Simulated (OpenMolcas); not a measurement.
## How basis sets differ on BH2SeF (SMILES FB[SeH])

BH2SeF: 5 atoms, total charge 0, spin state singlet. As SMILES, `FB[SeH]`. The coordinates come from a PBE0-D4/def2-TZVP relaxation. This is one conformer, not always the lowest.

```xyz
5

F    -0.2859   -1.6272    0.8243
B    -0.2775   -0.5322    0.0870
Se    1.1022    0.7800    0.4262
H    -1.1069   -0.3793   -0.7575
H     0.6180    1.6850   -0.6214
```

Each level gives the HOMO–LUMO gap (eV). The values are calculated.

```
      level          kind     program  value (eV)  CPU time
  HF/STO-3G  Hartree–Fock  OpenMolcas       15.17     2.1 s
   HF/3-21G  Hartree–Fock  OpenMolcas       13.33     2.5 s
 HF/pcseg-1  Hartree–Fock  OpenMolcas       13.09     5.1 s
HF/def2-SVP  Hartree–Fock  OpenMolcas       13.18     5.2 s
```

All-electron rows without a relativistic Hamiltonian named are non-relativistic. The values span 13.09 to 15.17 eV. A Hartree–Fock LUMO above zero doesn't converge with the basis: it sinks as sets grow more diffuse. Orbital gaps aren't excitation energies. Times are those of the runs behind each value, whatever else they computed, on shared processors: orders of magnitude only.

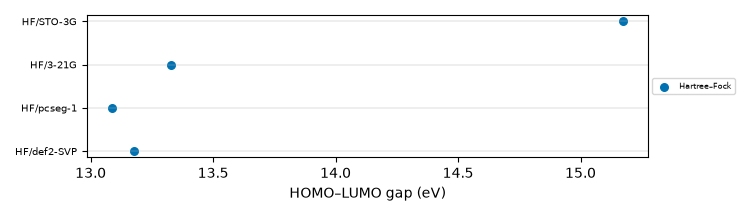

The values of the table, level by level.

Run times: 4 timed runs behind this (inputs of 5 atoms) took 2.1 to 5.4 s of wall time each, on one thread of Arm Neoverse V1. Launch command of the longest: `pymolcas run.input > run.log`. The hosts were shared, so the times are rough.
